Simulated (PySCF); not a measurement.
```xyz
15
charge 0, multiplicity 1
C    -1.4229    0.0100    1.4497
C    -0.9621    0.4823    0.3214
C    -0.6639   -0.3935   -0.8619
C    -0.5012    1.9075    0.2148
C     0.9470    2.0133   -0.2591
H    -1.6038   -1.0363    1.4272
H    -1.6896    0.7052    2.2687
H     0.3975   -0.5295   -0.9532
H    -1.1188   -1.3669   -0.9371
H    -1.0666    0.1533   -1.7019
H    -1.1221    2.5729   -0.4204
H    -0.5694    2.3095    1.2357
H     1.2238    3.0472   -0.0394
H     1.0778    1.8370   -1.3505
H     1.7178    1.4074    0.2190
```

Geometry: a frame of a GFN2-xTB molecular-dynamics simulation, not a minimum.

What structure does this define?

The molecule is C5H10. SMILES: `C=C(C)CC`. It has no ring. Among its groups: alkene. Coordination: 2 C trigonal planar; 3 C tetrahedral.

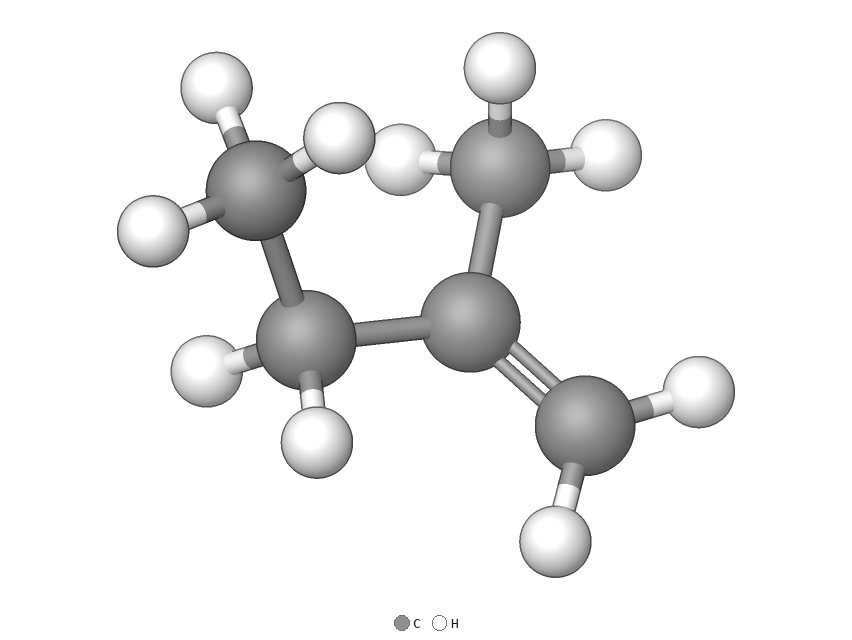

Time and hardware: the TDDFT PBE0/def2-SVPD run behind this (15 atoms in its input) needed 17 s (wall time) on one thread of Arm Neoverse V2, with a peak memory of 0.75 GiB. The host was shared, so the time is rough.
